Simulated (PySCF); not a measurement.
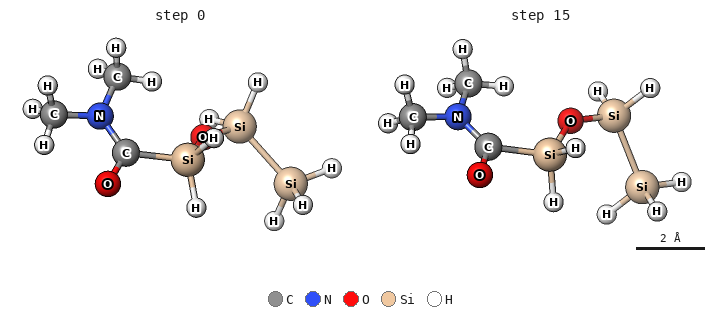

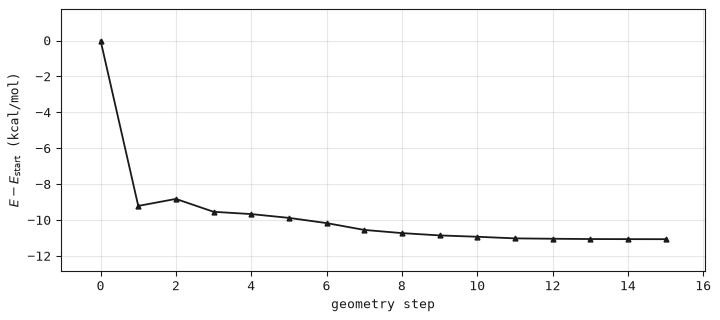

First and last geometry of a relaxation of C3H13NO2Si3, with the history of the run. The picture is a ball-and-stick view, seen at a tilt.

The start comes from GFN2-xTB. Its atoms were then displaced at random by about 0.01 Å.

These are results of PySCF, PBE0-D3(BJ)/def2-SVP geometry optimisation, gas phase, not measurements. 

### Read the history and describe the run.

It converged. After 15 geometry steps the energy has fallen by 11.1 kcal/mol. An H atom moves most after the best rigid fit: 1.21 Å. Largest moves by element: H 1.21 Å, Si 0.64 Å, O 0.57 Å, C 0.50 Å, N 0.07 Å. Some distances before and after: Si–Si 2.284 → 2.351 Å, O–Si 1.620 → 1.672 Å, H–Si 1.448 → 1.496 Å, C–H 1.067 → 1.097 Å. Bond angles that change, for instance: Si–O–Si 154.1° → 141.6°, O–C–Si 115.5° → 106.8°, Si–Si–H 118.4° → 110.7°. Among other motions, groups turn about C–Si by about 30°, Si–Si by about 25°. The run took 6.2 min on 1 thread of Arm Neoverse V2, on a shared host.
